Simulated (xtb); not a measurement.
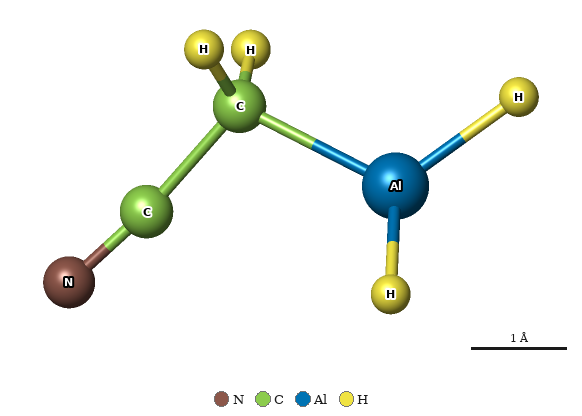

Figure 1. The input geometry (ball-and-stick view, seen at a tilt). Sticks mark near contacts.

# Geometry relaxation, with input and output: C2H4AlN (part 1 of 4)

- system: C2H4AlN, SMILES N#C[CH2][AlH2]
- method: GFN1-xTB (xtb 6.7.1)

### The input (geom.xyz)
```
8
C2H4AlN
N     -0.29130     1.06766     2.41751
C     -0.01491     0.81870     1.35820
C      0.52164     0.50457    -0.02755
Al    -0.62119    -0.84586    -0.79031
H      1.50828     0.14307     0.02771
H      0.48623     1.45877    -0.58863
H     -0.49226    -1.08652    -2.36964
H     -0.96465    -2.11114     0.04897
```

Hardware: 1 thread of Intel Xeon @ 2.90GHz (Ice Lake), 16 GiB of memory available, shared host.

Run as:
```bash
xtb geom.xyz --opt vtight --gfn 1 --cma --parallel 1 | tee out.txt
```

### What the program printed
```
* xtb version 6.7.1
   ID    Z sym.   atoms
    1    7 N      1
    2    6 C      2, 3
    3   13 Al     4
    4    1 H      5-8

           -------------------------------------------------
          |                Calculation Setup                |
           -------------------------------------------------

          program call               : xtb geom.xyz --opt vtight --gfn 1 --cma --parallel 1
          coordinate file            : geom.xyz
          omp threads                :                     1

           -------------------------------------------------
          |                 G F N 1 - x T B                 |
           -------------------------------------------------

      * Hamiltonian:
        H0-scaling (s, p, d)           1.850000    2.250000    2.000000
        zeta-weighting                 0.000000
      * Dispersion:
        s8                             2.400000
        a1                             0.630000
        a2                             5.000000
        s9                             0.000000
      * Repulsion:
        kExp                           1.500000
        rExp                           1.000000
      * Coulomb:
        alpha                          2.000000
        third order                    atomic
        anisotropic                    false
      * Halogen bond correction:
        rad-scale                      1.300000
        damping                        0.440000

          ...................................................
          :                      SETUP                      :
          :.................................................:
          :  # basis functions                  30          :
          :  # atomic orbitals                  29          :
          :  # shells                           17          :
          :  # electrons                        20          :
          :  # halogen bonds                     0          :
          :  max. iterations                   250          :
          :  Hamiltonian                  GFN1-xTB          :
          :  restarted?                      false          :
          :  GBSA solvation                  false          :
          :  PC potential                    false          :
          :  electronic temp.          300.0000000     K    :
          :  accuracy                    1.0000000          :
          :  -> integral cutoff          0.2500000E+02      :
          :  -> integral neglect         0.1000000E-07      :
          :  -> SCF convergence          0.1000000E-05 Eh   :
          :  -> wf. convergence          0.2000000E-04 e    :
          :  Broyden damping             0.4000000          :
          :  net charge                          0          :
          :  unpaired electrons                  0          :
          ...................................................

 iter      E             dE          RMSdq      gap      omega  full diag
   1    -10.9366562 -0.109367E+02  0.756E+00    4.21       0.0  T
   2    -10.9643891 -0.277330E-01  0.456E+00    4.94       1.0  T
   3    -10.9606861  0.370303E-02  0.104E+00    4.95       1.0  T
   4    -10.9666202 -0.593408E-02  0.309E-01    5.01       1.0  T
   5    -10.9669856 -0.365379E-03  0.485E-02    5.00       1.0  T
   6    -10.9669914 -0.580289E-05  0.839E-03    4.99       4.2  T
   7    -10.9669916 -0.215063E-06  0.101E-03    4.99      35.0  T
   8    -10.9669916 -0.367502E-08  0.295E-04    4.99     119.9  T
   9    -10.9669916 -0.150285E-09  0.679E-05    4.99     521.0  T
  10    -10.9669916 -0.190248E-11  0.547E-06    4.99    6460.2  T

   *** convergence criteria satisfied after 10 iterations ***

         #    Occupation            Energy/Eh            Energy/eV
      -------------------------------------------------------------
         1        2.0000           -0.7483635             -20.3640
       ...           ...                  ...                  ...
         4        2.0000           -0.5544904             -15.0885
         5        2.0000           -0.5474212             -14.8961
         6        2.0000           -0.5087949             -13.8450
         7        2.0000           -0.4899249             -13.3315
         8        2.0000           -0.4831361             -13.1468
         9        2.0000           -0.4587622             -12.4836
        10        2.0000           -0.4358498             -11.8601 (HOMO)
        11                         -0.2524296              -6.8690 (LUMO)
        12                         -0.2113772              -5.7519
        13                         -0.2012776              -5.4770
        14                         -0.1430050              -3.8914
        15                         -0.1348255              -3.6688
       ...                                ...                  ...
        29                          1.4238558              38.7451
      -------------------------------------------------------------
                  HL-Gap            0.1834202 Eh            4.9911 eV
             Fermi-level           -0.3441397 Eh           -9.3645 eV

 SCC (total)                   0 d,  0 h,  0 min,  0.006 sec
 SCC setup                      ...        0 min,  0.000 sec (  1.402%)
 Dispersion                     ...        0 min,  0.000 sec (  0.453%)
 classical contributions        ...        0 min,  0.000 sec (  0.230%)
 integral evaluation            ...        0 min,  0.001 sec ( 25.196%)
 iterations                     ...        0 min,  0.002 sec ( 27.755%)
 molecular gradient             ...        0 min,  0.002 sec ( 43.258%)
 printout                       ...        0 min,  0.000 sec (  1.566%)

         :::::::::::::::::::::::::::::::::::::::::::::::::::::
         ::                     SUMMARY                     ::
         :::::::::::::::::::::::::::::::::::::::::::::::::::::
         :: total energy             -10.785893907348 Eh    ::
         :: gradient norm              0.149908186166 Eh/a0 ::
         :: HOMO-LUMO gap              4.991116827075 eV    ::
         ::.................................................::
         :: SCC energy               -10.966991572799 Eh    ::
         :: -> electrostatic           0.020394470830 Eh    ::
         :: repulsion energy           0.183273416496 Eh    ::
         :: dispersion energy         -0.002175751044 Eh    ::
         :: halogen bond corr.         0.000000000000 Eh    ::
         :: add. restraining           0.000000000000 Eh    ::
         :: total charge              -0.000000000000 e     ::
         :::::::::::::::::::::::::::::::::::::::::::::::::::::

      -----------------------------------------------------------
     |                   =====================                   |
     |                        A N C O P T                        |
     |                   =====================                   |
     |               Approximate Normal Coordinate               |
     |                Rational Function Optimizer                |
      -----------------------------------------------------------
      -----------------------------------------------------------
     |                   =====================                   |
     |                        A N C O P T                        |
     |                   =====================                   |
     |               Approximate Normal Coordinate               |
     |                Rational Function Optimizer                |
      -----------------------------------------------------------

          ...................................................
          :                      SETUP                      :
          :.................................................:
          :   optimization level         verytight          :
          :   max. optcycles                   200          :
          :   ANC micro-cycles                  20          :
          :   degrees of freedom                18          :
          :.................................................:
          :   RF solver                   davidson          :
          :   write xtbopt.log                true          :
          :   linear?                        false          :
          :   energy convergence         0.1000000E-06 Eh   :
          :   grad. convergence          0.2000000E-03 Eh/α :
          :   maxmium RF displ.          1.0000000          :
          :   Hlow (freq-cutoff)         0.1000000E-01      :
          :   Hmax (freq-cutoff)         5.0000000          :
          :   S6 in model hess.         20.0000000          :
          ...................................................

generating ANC from exact Hessian ...
Using Lindh-Hessian (1995)
 Shifting diagonal of input Hessian by    8.8765723789383712E-003
 Lowest  eigenvalues of input Hessian
    0.000000    0.000000    0.000000    0.000000    0.000000    0.000000
    0.010000    0.011766    0.013790    0.016085    0.017559    0.026692
    0.046423    0.078604    0.087267    0.117131    0.187877    0.341758
 Highest eigenvalues
    0.383160    0.398111    0.733252    0.940553    1.158397    2.555345

........................................................................
.............................. CYCLE    1 ..............................
........................................................................

 iter      E             dE          RMSdq      gap      omega  full diag
   1    -10.9669916 -0.109670E+02  0.145E-06    4.99       0.0  T
   2    -10.9669916 -0.177636E-14  0.596E-07    4.99   59294.1  T
   3    -10.9669916 -0.159872E-13  0.328E-07    4.99  100000.0  T
     SCC iter.                  ...        0 min,  0.001 sec
     gradient                   ...        0 min,  0.002 sec
 * total energy  :   -10.7858939 Eh     change       -0.1012523E-12 Eh
   gradient norm :     0.1499062 Eh/α   predicted     0.0000000E+00 (-100.00%)
   displ. norm   :     0.4788127 α      lambda       -0.2062401E-01
   maximum displ.:     0.3538677 α      in ANC's #3, #2, #7, ...

........................................................................
.............................. CYCLE    2 ..............................
........................................................................

 iter      E             dE          RMSdq      gap      omega  full diag
   1    -10.9522763 -0.109523E+02  0.145E-01    5.32       0.0  T
   2    -10.9524239 -0.147615E-03  0.828E-02    5.30       1.0  T
   3    -10.9524344 -0.105182E-04  0.343E-02    5.30       1.0  T
   4    -10.9524357 -0.127385E-05  0.236E-02    5.30       1.5  T
   5    -10.9524369 -0.116719E-05  0.445E-03    5.30       7.9  T
   6    -10.9524369 -0.110789E-07  0.575E-04    5.30      61.5  T
   7    -10.9524369 -0.787606E-09  0.829E-05    5.30     426.3  T
   8    -10.9524369 -0.165414E-10  0.513E-06    5.30    6894.0  T
     SCC iter.                  ...        0 min,  0.001 sec
     gradient                   ...        0 min,  0.002 sec
 * total energy  :   -10.7969212 Eh     change       -0.1102725E-01 Eh
   gradient norm :     0.0361825 Eh/α   predicted    -0.1267615E-01 (  14.95%)
   displ. norm   :     0.1662268 α      lambda       -0.3293364E-02
   maximum displ.:     0.0726327 α      in ANC's #1, #6, #5, ...

........................................................................
.............................. CYCLE    3 ..............................
........................................................................

 iter      E             dE          RMSdq      gap      omega  full diag
   1    -10.9567299 -0.109567E+02  0.127E-01    5.37       0.0  T
   2    -10.9568178 -0.878821E-04  0.764E-02    5.35       1.0  T
   3    -10.9568427 -0.249415E-04  0.254E-02    5.35       1.4  T
   4    -10.9568429 -0.209463E-06  0.128E-02    5.35       2.8  T
   5    -10.9568432 -0.250627E-06  0.160E-03    5.35      22.1  T
   6    -10.9568432 -0.599613E-08  0.204E-04    5.35     173.6  T
   7    -10.9568432 -0.115527E-09  0.423E-05    5.35     835.6  T
   8    -10.9568432 -0.339639E-11  0.133E-06    5.35   26611.1  T
     SCC iter.                  ...        0 min,  0.001 sec
     gradient                   ...        0 min,  0.002 sec
 * total energy  :   -10.7984944 Eh     change       -0.1573268E-02 Eh
   gradient norm :     0.0263224 Eh/α   predicted    -0.1692183E-02 (   7.56%)
   displ. norm   :     0.1374188 α      lambda       -0.7400454E-03
   maximum displ.:     0.0816728 α      in ANC's #3, #2, #1, ...

........................................................................
.............................. CYCLE    4 ..............................
........................................................................

 iter      E             dE          RMSdq      gap      omega  full diag
   1    -10.9611245 -0.109611E+02  0.400E-02    5.34       0.0  T
   2    -10.9611291 -0.452962E-05  0.175E-02    5.34       2.0  T
   3    -10.9611291 -0.699083E-07  0.934E-03    5.34       3.8  T
   4    -10.9611291  0.258045E-08  0.301E-03    5.34      11.7  T
   5    -10.9611292 -0.505566E-07  0.701E-04    5.34      50.5  T
   6    -10.9611292 -0.973737E-09  0.126E-04    5.34     281.4  T
   7    -10.9611292 -0.303082E-10  0.574E-06    5.34    6162.6  T
     SCC iter.                  ...        0 min,  0.001 sec
     gradient                   ...        0 min,  0.003 sec
 * total energy  :   -10.7989493 Eh     change       -0.4548676E-03 Eh
   gradient norm :     0.0079242 Eh/α   predicted    -0.3770091E-03 ( -17.12%)
   displ. norm   :     0.1894124 α      lambda       -0.4993688E-03
   maximum displ.:     0.1183442 α      in ANC's #2, #1, #6, ...

........................................................................
.............................. CYCLE    5 ..............................
........................................................................

 iter      E             dE          RMSdq      gap      omega  full diag
   1    -10.9584727 -0.109585E+02  0.274E-02    5.33       0.0  T
   2    -10.9584754 -0.266810E-05  0.188E-02    5.33       1.9  T
   3    -10.9584766 -0.121017E-05  0.839E-03    5.33       4.2  T
   4    -10.9584766 -0.338099E-07  0.197E-03    5.33      17.9  T
   5    -10.9584766 -0.301995E-08  0.503E-04    5.33      70.3  T
   6    -10.9584766 -0.277893E-09  0.788E-05    5.33     448.8  T
   7    -10.9584766 -0.128040E-10  0.247E-06    5.33   14315.4  T
     SCC iter.                  ...        0 min,  0.001 sec
     gradient                   ...        0 min,  0.002 sec
 * total energy  :   -10.7992702 Eh     change       -0.3208610E-03 Eh
   gradient norm :     0.0118206 Eh/α   predicted    -0.2586405E-03 ( -19.39%)
   displ. norm   :     0.4081498 α      lambda       -0.1084402E-02
   maximum displ.:     0.2045807 α      in ANC's #6, #1, #3, ...

........................................................................
.............................. CYCLE    6 ..............................
........................................................................

 iter      E             dE          RMSdq      gap      omega  full diag
   1    -10.9566245 -0.109566E+02  0.553E-02    5.34       0.0  T
   2    -10.9566402 -0.157179E-04  0.365E-02    5.34       1.0  T
   3    -10.9566448 -0.453870E-05  0.143E-02    5.34       2.5  T
   4    -10.9566449 -0.102335E-06  0.547E-03    5.34       6.5  T
   5    -10.9566449 -0.258029E-07  0.716E-04    5.34      49.4  T
   6    -10.9566449 -0.905574E-09  0.670E-05    5.34     527.9  T
   7    -10.9566449 -0.156231E-10  0.258E-06    5.34   13693.3  T
     SCC iter.                  ...        0 min,  0.001 sec
     gradient                   ...        0 min,  0.002 sec
 * total energy  :   -10.7993540 Eh     change       -0.8387976E-04 Eh
   gradient norm :     0.0120772 Eh/α   predicted    -0.6325266E-03 ( 654.09%)
   displ. norm   :     0.1003396 α      lambda       -0.7050342E-03
   maximum displ.:     0.0519693 α      in ANC's #3, #6, #8, ...

........................................................................
.............................. CYCLE    7 ..............................
........................................................................

 iter      E             dE          RMSdq      gap      omega  full diag
   1    -10.9600693 -0.109601E+02  0.416E-02    5.36       0.0  T
   2    -10.9600775 -0.821507E-05  0.218E-02    5.36       1.6  T
   3    -10.9600798 -0.228737E-05  0.705E-03    5.36       5.0  T
   4    -10.9600798 -0.667092E-07  0.295E-03    5.36      12.0  T
   5    -10.9600798 -0.987654E-08  0.432E-04    5.36      81.8  T
   6    -10.9600798 -0.339103E-09  0.923E-05    5.36     383.2  T
   7    -10.9600798 -0.182752E-10  0.134E-05    5.36    2645.1  T
     SCC iter.                  ...        0 min,  0.001 sec
     gradient                   ...        0 min,  0.002 sec
 * total energy  :   -10.7997540 Eh     change       -0.3999766E-03 Eh
   gradient norm :     0.0040968 Eh/α   predicted    -0.3560647E-03 ( -10.98%)
   displ. norm   :     0.0902460 α      lambda       -0.9413056E-04
   maximum displ.:     0.0701082 α      in ANC's #1, #2, #3, ...
```

Time and hardware: the xtb run behind this (8 atoms in its input) took 0.15 s on one thread of Intel Xeon Platinum 8375C (Ice Lake). The machine was shared with other jobs, which can slow a run.
